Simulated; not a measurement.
## Molecular dynamics, with input and output: C2H5S (part 1 of 3)

System: C2H5S, multiplicity 2.
Method: UKS PBE0-D4/def2-SVP.

It belongs to a series of runs on one base structure; here: dynamics from the highest image of the converged band.

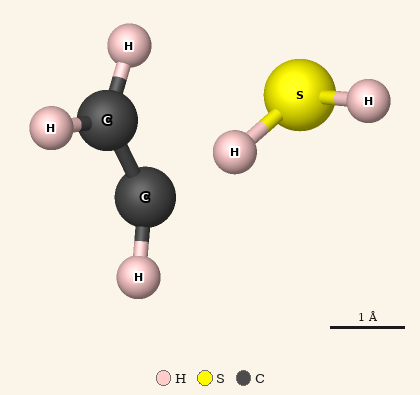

Fig. 1: The structure as given in the input (ball-and-stick view, seen at a tilt).

## Input
```yaml
crystal:
  periodic: [false, false, false]
  atoms:
    - { symbol: H, position_ang: [0.053518, -0.550227, -1.124772] }
    - { symbol: S, position_ang: [0.359108, -0.126778, -2.406986] }
    - { symbol: C, position_ang: [-0.256642, -0.614167, 0.720091] }
    - { symbol: C, position_ang: [-0.469271, 0.611435, 1.134184] }
    - { symbol: H, position_ang: [1.665801, 0.003835, -2.098248] }
    - { symbol: H, position_ang: [-0.222669, -1.61928, 1.142754] }
    - { symbol: H, position_ang: [-0.439503, 1.462862, 0.44309] }
    - { symbol: H, position_ang: [-0.690242, 0.832421, 2.189786] }
magnetization:
  spin_polarized: true
  initial_magnetization: 1
basis:
  gaussian: { orbitals: def2-SVP }
hamiltonian:
  xc: pbe0
  dispersion: d4
md:
  timestep: 0.5
  n_steps: 200
  ensemble: nve
  temperature: 300.0
  initial_velocities: maxwell_boltzmann
  seed: 4498
```

Launch command:
```bash
dft run input.yaml --threads 2 --pin off --max-ram 3072MiB --backend cpu --events-out ev --progress --plain --runs-dir out
```

## The program's output
```
Engine: dft, x86_64-unknown-linux-gnu
Functional definition: PBE0
  parameter a = 0.25
  parameter kappa = 0.804
  parameter beta = 0.06672455060314922
  exchange = (1 - a)*pbe_x(kappa = kappa, mu = beta*pi^2/3) + a*exact_x
  correlation = pbe_c(beta = beta)
778 factors; integrals over basis functions are off by at most 3.8e-4 eV
mean field evaluation 1: about -12972.7752 eV, gradient 2.4e1 eV
mean field evaluation 2: about -12972.8806 eV, gradient 2.4e1 eV
mean field evaluation 4: about -12976.1707 eV, gradient 2.1e0 eV
mean field evaluation 8: about -12976.2188 eV, gradient 1.1e-1 eV
mean field evaluation 16: about -12976.2195 eV, gradient 1.7e-4 eV
mean field -12976.21951868 eV, -476.8672717141 hartree, gradient 4.8e-5 eV, S^2 0.765623; 0 other end points of the search recorded, 0 dependent functions left out
the calculation of the forces begins
reference -12976.21954131 eV, -476.8672725456 hartree; 17, 16 occupied and 54, 55 virtual orbitals, 778 factors
md step     0: t =     0.00 fs  T =   300.0 K  F+E_penalty+E_count = -12976.31099946 eV  E_kin = 0.232668 eV  conserved = -12976.07833146 eV  (33 SCF iters)
these checks for a lower state are left out or cut short: starts, cluster_reference, orbital_swaps, neighbouring_geometries, increment
778 factors; integrals over basis functions are off by at most 4.0e-4 eV
mean field -12976.21149721 eV, -476.8669769303 hartree, gradient 1.8e-5 eV, S^2 0.766336; 0 other end points of the search recorded, 0 dependent functions left out
the calculation of the forces begins
reference -12976.21151986 eV, -476.8669777627 hartree; 17, 16 occupied and 54, 55 virtual orbitals, 778 factors
md step     1: t =     0.50 fs  T =   289.6 K  F+E_penalty+E_count = -12976.30287180 eV  E_kin = 0.224640 eV  conserved = -12976.07823204 eV  (40 SCF iters)
[... from here on the SCF iterations and repeated set-up lines of each step are left out, up to the last step ...]
md step     2: t =     1.00 fs  T =   261.5 K  F+E_penalty+E_count = -12976.28068094 eV  E_kin = 0.202818 eV  conserved = -12976.07786266 eV  (40 SCF iters)
md step     3: t =     1.50 fs  T =   223.1 K  F+E_penalty+E_count = -12976.25036052 eV  E_kin = 0.173029 eV  conserved = -12976.07733146 eV  (40 SCF iters)
md step     4: t =     2.00 fs  T =   184.9 K  F+E_penalty+E_count = -12976.22027068 eV  E_kin = 0.143438 eV  conserved = -12976.07683253 eV  (32 SCF iters)
md step     5: t =     2.50 fs  T =   156.8 K  F+E_penalty+E_count = -12976.19819558 eV  E_kin = 0.121634 eV  conserved = -12976.07656180 eV  (33 SCF iters)
md step     6: t =     3.00 fs  T =   144.1 K  F+E_penalty+E_count = -12976.18836064 eV  E_kin = 0.111749 eV  conserved = -12976.07661164 eV  (33 SCF iters)
md step     7: t =     3.50 fs  T =   145.8 K  F+E_penalty+E_count = -12976.19002925 eV  E_kin = 0.113108 eV  conserved = -12976.07692157 eV  (32 SCF iters)
md step     8: t =     4.00 fs  T =   156.1 K  F+E_penalty+E_count = -12976.19838999 eV  E_kin = 0.121063 eV  conserved = -12976.07732651 eV  (33 SCF iters)
md step     9: t =     4.50 fs  T =   166.8 K  F+E_penalty+E_count = -12976.20705177 eV  E_kin = 0.129397 eV  conserved = -12976.07765434 eV  (33 SCF iters)
md step    10: t =     5.00 fs  T =   171.4 K  F+E_penalty+E_count = -12976.21071037 eV  E_kin = 0.132911 eV  conserved = -12976.07779961 eV  (39 SCF iters)
md step    11: t =     5.50 fs  T =   166.5 K  F+E_penalty+E_count = -12976.20685359 eV  E_kin = 0.129113 eV  conserved = -12976.07774074 eV  (39 SCF iters)
md step    12: t =     6.00 fs  T =   153.0 K  F+E_penalty+E_count = -12976.19617954 eV  E_kin = 0.118659 eV  conserved = -12976.07752017 eV  (30 SCF iters)
md step    13: t =     6.50 fs  T =   135.1 K  F+E_penalty+E_count = -12976.18198722 eV  E_kin = 0.104772 eV  conserved = -12976.07721546 eV  (32 SCF iters)
md step    14: t =     7.00 fs  T =   118.7 K  F+E_penalty+E_count = -12976.16896439 eV  E_kin = 0.092046 eV  conserved = -12976.07691793 eV  (33 SCF iters)
md step    15: t =     7.50 fs  T =   109.6 K  F+E_penalty+E_count = -12976.16173299 eV  E_kin = 0.085019 eV  conserved = -12976.07671424 eV  (33 SCF iters)
md step    16: t =     8.00 fs  T =   111.9 K  F+E_penalty+E_count = -12976.16346546 eV  E_kin = 0.086798 eV  conserved = -12976.07666719 eV  (33 SCF iters)
md step    17: t =     8.50 fs  T =   126.5 K  F+E_penalty+E_count = -12976.17488981 eV  E_kin = 0.098092 eV  conserved = -12976.07679762 eV  (33 SCF iters)
md step    18: t =     9.00 fs  T =   150.7 K  F+E_penalty+E_count = -12976.19396591 eV  E_kin = 0.116891 eV  conserved = -12976.07707534 eV  (34 SCF iters)
md step    19: t =     9.50 fs  T =   179.1 K  F+E_penalty+E_count = -12976.21636310 eV  E_kin = 0.138937 eV  conserved = -12976.07742658 eV  (34 SCF iters)
md step    20: t =    10.00 fs  T =   204.9 K  F+E_penalty+E_count = -12976.23663249 eV  E_kin = 0.158880 eV  conserved = -12976.07775210 eV  (34 SCF iters)
md step    21: t =    10.50 fs  T =   221.6 K  F+E_penalty+E_count = -12976.24977825 eV  E_kin = 0.171826 eV  conserved = -12976.07795228 eV  (33 SCF iters)
md step    22: t =    11.00 fs  T =   225.5 K  F+E_penalty+E_count = -12976.25281552 eV  E_kin = 0.174858 eV  conserved = -12976.07795718 eV  (39 SCF iters)
md step    23: t =    11.50 fs  T =   216.7 K  F+E_penalty+E_count = -12976.24582855 eV  E_kin = 0.168069 eV  conserved = -12976.07775944 eV  (38 SCF iters)
md step    24: t =    12.00 fs  T =   199.3 K  F+E_penalty+E_count = -12976.23203214 eV  E_kin = 0.154598 eV  conserved = -12976.07743403 eV  (33 SCF iters)
md step    25: t =    12.50 fs  T =   179.8 K  F+E_penalty+E_count = -12976.21657693 eV  E_kin = 0.139459 eV  conserved = -12976.07711749 eV  (32 SCF iters)
md step    26: t =    13.00 fs  T =   164.4 K  F+E_penalty+E_count = -12976.20445387 eV  E_kin = 0.127515 eV  conserved = -12976.07693933 eV  (32 SCF iters)
md step    27: t =    13.50 fs  T =   156.8 K  F+E_penalty+E_count = -12976.19853267 eV  E_kin = 0.121587 eV  conserved = -12976.07694615 eV  (32 SCF iters)
md step    28: t =    14.00 fs  T =   157.0 K  F+E_penalty+E_count = -12976.19883080 eV  E_kin = 0.121745 eV  conserved = -12976.07708533 eV  (32 SCF iters)
md step    29: t =    14.50 fs  T =   162.5 K  F+E_penalty+E_count = -12976.20326764 eV  E_kin = 0.126010 eV  conserved = -12976.07725769 eV  (31 SCF iters)
md step    30: t =    15.00 fs  T =   169.9 K  F+E_penalty+E_count = -12976.20914915 eV  E_kin = 0.131763 eV  conserved = -12976.07738661 eV  (30 SCF iters)
md step    31: t =    15.50 fs  T =   176.6 K  F+E_penalty+E_count = -12976.21437639 eV  E_kin = 0.136931 eV  conserved = -12976.07744503 eV  (28 SCF iters)
md step    32: t =    16.00 fs  T =   181.2 K  F+E_penalty+E_count = -12976.21793749 eV  E_kin = 0.140499 eV  conserved = -12976.07743894 eV  (29 SCF iters)
md step    33: t =    16.50 fs  T =   183.7 K  F+E_penalty+E_count = -12976.21987064 eV  E_kin = 0.142487 eV  conserved = -12976.07738348 eV  (31 SCF iters)
md step    34: t =    17.00 fs  T =   185.3 K  F+E_penalty+E_count = -12976.22102854 eV  E_kin = 0.143732 eV  conserved = -12976.07729702 eV  (32 SCF iters)
md step    35: t =    17.50 fs  T =   187.7 K  F+E_penalty+E_count = -12976.22275260 eV  E_kin = 0.145545 eV  conserved = -12976.07720806 eV  (30 SCF iters)
md step    36: t =    18.00 fs  T =   192.4 K  F+E_penalty+E_count = -12976.22638882 eV  E_kin = 0.149232 eV  conserved = -12976.07715670 eV  (32 SCF iters)
md step    37: t =    18.50 fs  T =   200.5 K  F+E_penalty+E_count = -12976.23265073 eV  E_kin = 0.155469 eV  conserved = -12976.07718131 eV  (32 SCF iters)
md step    38: t =    19.00 fs  T =   211.1 K  F+E_penalty+E_count = -12976.24104125 eV  E_kin = 0.163745 eV  conserved = -12976.07729645 eV  (32 SCF iters)
md step    39: t =    19.50 fs  T =   222.0 K  F+E_penalty+E_count = -12976.24965217 eV  E_kin = 0.172173 eV  conserved = -12976.07747960 eV  (32 SCF iters)
md step    40: t =    20.00 fs  T =   229.3 K  F+E_penalty+E_count = -12976.25554097 eV  E_kin = 0.177867 eV  conserved = -12976.07767362 eV  (32 SCF iters)
md step    41: t =    20.50 fs  T =   229.3 K  F+E_penalty+E_count = -12976.25564217 eV  E_kin = 0.177839 eV  conserved = -12976.07780332 eV  (36 SCF iters)
md step    42: t =    21.00 fs  T =   219.4 K  F+E_penalty+E_count = -12976.24795127 eV  E_kin = 0.170152 eV  conserved = -12976.07779962 eV  (33 SCF iters)
md step    43: t =    21.50 fs  T =   199.8 K  F+E_penalty+E_count = -12976.23258959 eV  E_kin = 0.154961 eV  conserved = -12976.07762881 eV  (34 SCF iters)
md step    44: t =    22.00 fs  T =   174.0 K  F+E_penalty+E_count = -12976.21228773 eV  E_kin = 0.134966 eV  conserved = -12976.07732140 eV  (34 SCF iters)
md step    45: t =    22.50 fs  T =   148.1 K  F+E_penalty+E_count = -12976.19186022 eV  E_kin = 0.114878 eV  conserved = -12976.07698204 eV  (34 SCF iters)
md step    46: t =    23.00 fs  T =   128.7 K  F+E_penalty+E_count = -12976.17656236 eV  E_kin = 0.099806 eV  conserved = -12976.07675651 eV  (34 SCF iters)
md step    47: t =    23.50 fs  T =   120.1 K  F+E_penalty+E_count = -12976.16987510 eV  E_kin = 0.093122 eV  conserved = -12976.07675312 eV  (32 SCF iters)
md step    48: t =    24.00 fs  T =   122.4 K  F+E_penalty+E_count = -12976.17187970 eV  E_kin = 0.094908 eV  conserved = -12976.07697125 eV  (34 SCF iters)
md step    49: t =    24.50 fs  T =   131.5 K  F+E_penalty+E_count = -12976.17926751 eV  E_kin = 0.101971 eV  conserved = -12976.07729640 eV  (34 SCF iters)
md step    50: t =    25.00 fs  T =   141.2 K  F+E_penalty+E_count = -12976.18705391 eV  E_kin = 0.109484 eV  conserved = -12976.07756981 eV  (32 SCF iters)
md step    51: t =    25.50 fs  T =   146.1 K  F+E_penalty+E_count = -12976.19098355 eV  E_kin = 0.113308 eV  conserved = -12976.07767522 eV  (32 SCF iters)
md step    52: t =    26.00 fs  T =   144.1 K  F+E_penalty+E_count = -12976.18933109 eV  E_kin = 0.111745 eV  conserved = -12976.07758578 eV  (31 SCF iters)
md step    53: t =    26.50 fs  T =   136.7 K  F+E_penalty+E_count = -12976.18337012 eV  E_kin = 0.106014 eV  conserved = -12976.07735587 eV  (33 SCF iters)
md step    54: t =    27.00 fs  T =   128.3 K  F+E_penalty+E_count = -12976.17658292 eV  E_kin = 0.099500 eV  conserved = -12976.07708340 eV  (32 SCF iters)
md step    55: t =    27.50 fs  T =   124.2 K  F+E_penalty+E_count = -12976.17316180 eV  E_kin = 0.096293 eV  conserved = -12976.07686891 eV  (34 SCF iters)
md step    56: t =    28.00 fs  T =   128.5 K  F+E_penalty+E_count = -12976.17643578 eV  E_kin = 0.099651 eV  conserved = -12976.07678506 eV  (33 SCF iters)
md step    57: t =    28.50 fs  T =   142.9 K  F+E_penalty+E_count = -12976.18770968 eV  E_kin = 0.110848 eV  conserved = -12976.07686145 eV  (33 SCF iters)
md step    58: t =    29.00 fs  T =   165.9 K  F+E_penalty+E_count = -12976.20577926 eV  E_kin = 0.128698 eV  conserved = -12976.07708092 eV  (32 SCF iters)
md step    59: t =    29.50 fs  T =   193.1 K  F+E_penalty+E_count = -12976.22718163 eV  E_kin = 0.149793 eV  conserved = -12976.07738903 eV  (33 SCF iters)
md step    60: t =    30.00 fs  T =   218.4 K  F+E_penalty+E_count = -12976.24705475 eV  E_kin = 0.169346 eV  conserved = -12976.07770868 eV  (32 SCF iters)
md step    61: t =    30.50 fs  T =   235.2 K  F+E_penalty+E_count = -12976.26036681 eV  E_kin = 0.182408 eV  conserved = -12976.07795839 eV  (40 SCF iters)
md step    62: t =    31.00 fs  T =   238.7 K  F+E_penalty+E_count = -12976.26323047 eV  E_kin = 0.185164 eV  conserved = -12976.07806646 eV  (38 SCF iters)
md step    63: t =    31.50 fs  T =   227.0 K  F+E_penalty+E_count = -12976.25404961 eV  E_kin = 0.176065 eV  conserved = -12976.07798497 eV  (34 SCF iters)
md step    64: t =    32.00 fs  T =   201.9 K  F+E_penalty+E_count = -12976.23426025 eV  E_kin = 0.156553 eV  conserved = -12976.07770711 eV  (31 SCF iters)
md step    65: t =    32.50 fs  T =   169.0 K  F+E_penalty+E_count = -12976.20838511 eV  E_kin = 0.131098 eV  conserved = -12976.07728744 eV  (31 SCF iters)
md step    66: t =    33.00 fs  T =   137.0 K  F+E_penalty+E_count = -12976.18311157 eV  E_kin = 0.106264 eV  conserved = -12976.07684804 eV  (32 SCF iters)
md step    67: t =    33.50 fs  T =   114.5 K  F+E_penalty+E_count = -12976.16535372 eV  E_kin = 0.088809 eV  conserved = -12976.07654501 eV  (32 SCF iters)
md step    68: t =    34.00 fs  T =   107.5 K  F+E_penalty+E_count = -12976.15984769 eV  E_kin = 0.083352 eV  conserved = -12976.07649573 eV  (31 SCF iters)
md step    69: t =    34.50 fs  T =   116.9 K  F+E_penalty+E_count = -12976.16737387 eV  E_kin = 0.090662 eV  conserved = -12976.07671219 eV  (31 SCF iters)
md step    70: t =    35.00 fs  T =   138.6 K  F+E_penalty+E_count = -12976.18457834 eV  E_kin = 0.107483 eV  conserved = -12976.07709558 eV  (29 SCF iters)
md step    71: t =    35.50 fs  T =   165.0 K  F+E_penalty+E_count = -12976.20547128 eV  E_kin = 0.127975 eV  conserved = -12976.07749600 eV  (29 SCF iters)
md step    72: t =    36.00 fs  T =   188.2 K  F+E_penalty+E_count = -12976.22373364 eV  E_kin = 0.145948 eV  conserved = -12976.07778523 eV  (37 SCF iters)
md step    73: t =    36.50 fs  T =   202.2 K  F+E_penalty+E_count = -12976.23474266 eV  E_kin = 0.156848 eV  conserved = -12976.07789461 eV  (38 SCF iters)
md step    74: t =    37.00 fs  T =   204.9 K  F+E_penalty+E_count = -12976.23670135 eV  E_kin = 0.158886 eV  conserved = -12976.07781532 eV  (37 SCF iters)
md step    75: t =    37.50 fs  T =   197.6 K  F+E_penalty+E_count = -12976.23081437 eV  E_kin = 0.153230 eV  conserved = -12976.07758472 eV  (38 SCF iters)
md step    76: t =    38.00 fs  T =   184.9 K  F+E_penalty+E_count = -12976.22069009 eV  E_kin = 0.143413 eV  conserved = -12976.07727725 eV  (31 SCF iters)
md step    77: t =    38.50 fs  T =   173.0 K  F+E_penalty+E_count = -12976.21114098 eV  E_kin = 0.134149 eV  conserved = -12976.07699245 eV  (33 SCF iters)
md step    78: t =    39.00 fs  T =   167.3 K  F+E_penalty+E_count = -12976.20659900 eV  E_kin = 0.129768 eV  conserved = -12976.07683143 eV  (32 SCF iters)
md step    79: t =    39.50 fs  T =   171.1 K  F+E_penalty+E_count = -12976.20953748 eV  E_kin = 0.132676 eV  conserved = -12976.07686099 eV  (32 SCF iters)
md step    80: t =    40.00 fs  T =   183.6 K  F+E_penalty+E_count = -12976.21944811 eV  E_kin = 0.142365 eV  conserved = -12976.07708331 eV  (32 SCF iters)
md step    81: t =    40.50 fs  T =   200.4 K  F+E_penalty+E_count = -12976.23282579 eV  E_kin = 0.155396 eV  conserved = -12976.07743027 eV  (32 SCF iters)
md step    82: t =    41.00 fs  T =   214.6 K  F+E_penalty+E_count = -12976.24424096 eV  E_kin = 0.166454 eV  conserved = -12976.07778650 eV  (40 SCF iters)
md step    83: t =    41.50 fs  T =   219.4 K  F+E_penalty+E_count = -12976.24814847 eV  E_kin = 0.170121 eV  conserved = -12976.07802762 eV  (40 SCF iters)
md step    84: t =    42.00 fs  T =   209.9 K  F+E_penalty+E_count = -12976.24083912 eV  E_kin = 0.162781 eV  conserved = -12976.07805826 eV  (34 SCF iters)
md step    85: t =    42.50 fs  T =   185.8 K  F+E_penalty+E_count = -12976.22192474 eV  E_kin = 0.144081 eV  conserved = -12976.07784354 eV  (39 SCF iters)
md step    86: t =    43.00 fs  T =   151.4 K  F+E_penalty+E_count = -12976.19484790 eV  E_kin = 0.117415 eV  conserved = -12976.07743307 eV  (32 SCF iters)
md step    87: t =    43.50 fs  T =   114.9 K  F+E_penalty+E_count = -12976.16607082 eV  E_kin = 0.089111 eV  conserved = -12976.07695932 eV  (33 SCF iters)
md step    88: t =    44.00 fs  T =    85.6 K  F+E_penalty+E_count = -12976.14298935 eV  E_kin = 0.066393 eV  conserved = -12976.07659640 eV  (31 SCF iters)
md step    89: t =    44.50 fs  T =    70.6 K  F+E_penalty+E_count = -12976.13125167 eV  E_kin = 0.054773 eV  conserved = -12976.07647862 eV  (33 SCF iters)
md step    90: t =    45.00 fs  T =    72.3 K  F+E_penalty+E_count = -12976.13270969 eV  E_kin = 0.056081 eV  conserved = -12976.07662871 eV  (32 SCF iters)
md step    91: t =    45.50 fs  T =    87.8 K  F+E_penalty+E_count = -12976.14505774 eV  E_kin = 0.068105 eV  conserved = -12976.07695267 eV  (29 SCF iters)
md step    92: t =    46.00 fs  T =   110.8 K  F+E_penalty+E_count = -12976.16323871 eV  E_kin = 0.085935 eV  conserved = -12976.07730398 eV  (31 SCF iters)
md step    93: t =    46.50 fs  T =   134.3 K  F+E_penalty+E_count = -12976.18168485 eV  E_kin = 0.104123 eV  conserved = -12976.07756183 eV  (32 SCF iters)
md step    94: t =    47.00 fs  T =   152.9 K  F+E_penalty+E_count = -12976.19622378 eV  E_kin = 0.118553 eV  conserved = -12976.07767106 eV  (32 SCF iters)
md step    95: t =    47.50 fs  T =   164.2 K  F+E_penalty+E_count = -12976.20500600 eV  E_kin = 0.127368 eV  conserved = -12976.07763835 eV  (34 SCF iters)
md step    96: t =    48.00 fs  T =   168.8 K  F+E_penalty+E_count = -12976.20846027 eV  E_kin = 0.130951 eV  conserved = -12976.07750915 eV  (33 SCF iters)
md step    97: t =    48.50 fs  T =   169.2 K  F+E_penalty+E_count = -12976.20860483 eV  E_kin = 0.131260 eV  conserved = -12976.07734486 eV  (34 SCF iters)
md step    98: t =    49.00 fs  T =   168.7 K  F+E_penalty+E_count = -12976.20806827 eV  E_kin = 0.130862 eV  conserved = -12976.07720639 eV  (33 SCF iters)
md step    99: t =    49.50 fs  T =   170.2 K  F+E_penalty+E_count = -12976.20911107 eV  E_kin = 0.131973 eV  conserved = -12976.07713826 eV  (33 SCF iters)
md step   100: t =    50.00 fs  T =   175.0 K  F+E_penalty+E_count = -12976.21290154 eV  E_kin = 0.135744 eV  conserved = -12976.07715781 eV  (32 SCF iters)
md step   101: t =    50.50 fs  T =   183.0 K  F+E_penalty+E_count = -12976.21921446 eV  E_kin = 0.141959 eV  conserved = -12976.07725592 eV  (32 SCF iters)
md step   102: t =    51.00 fs  T =   192.3 K  F+E_penalty+E_count = -12976.22655945 eV  E_kin = 0.149154 eV  conserved = -12976.07740505 eV  (32 SCF iters)
md step   103: t =    51.50 fs  T =   199.9 K  F+E_penalty+E_count = -12976.23262170 eV  E_kin = 0.155055 eV  conserved = -12976.07756670 eV  (31 SCF iters)
md step   104: t =    52.00 fs  T =   202.7 K  F+E_penalty+E_count = -12976.23489980 eV  E_kin = 0.157208 eV  conserved = -12976.07769197 eV  (31 SCF iters)
md step   105: t =    52.50 fs  T =   198.3 K  F+E_penalty+E_count = -12976.23150363 eV  E_kin = 0.153779 eV  conserved = -12976.07772460 eV  (32 SCF iters)
md step   106: t =    53.00 fs  T =   186.2 K  F+E_penalty+E_count = -12976.22202913 eV  E_kin = 0.144409 eV  conserved = -12976.07762046 eV  (31 SCF iters)
md step   107: t =    53.50 fs  T =   168.7 K  F+E_penalty+E_count = -12976.20819440 eV  E_kin = 0.130811 eV  conserved = -12976.07738301 eV  (31 SCF iters)
```

Cost: the PBE0-D4/def2-SVP dynamics run behind this (8 atoms in its input) took 2.7 min of wall time on 2 threads of Intel Xeon 6975P-C (Granite Rapids), with a peak memory of 0.17 GiB. The host was shared, and the program was a development build.
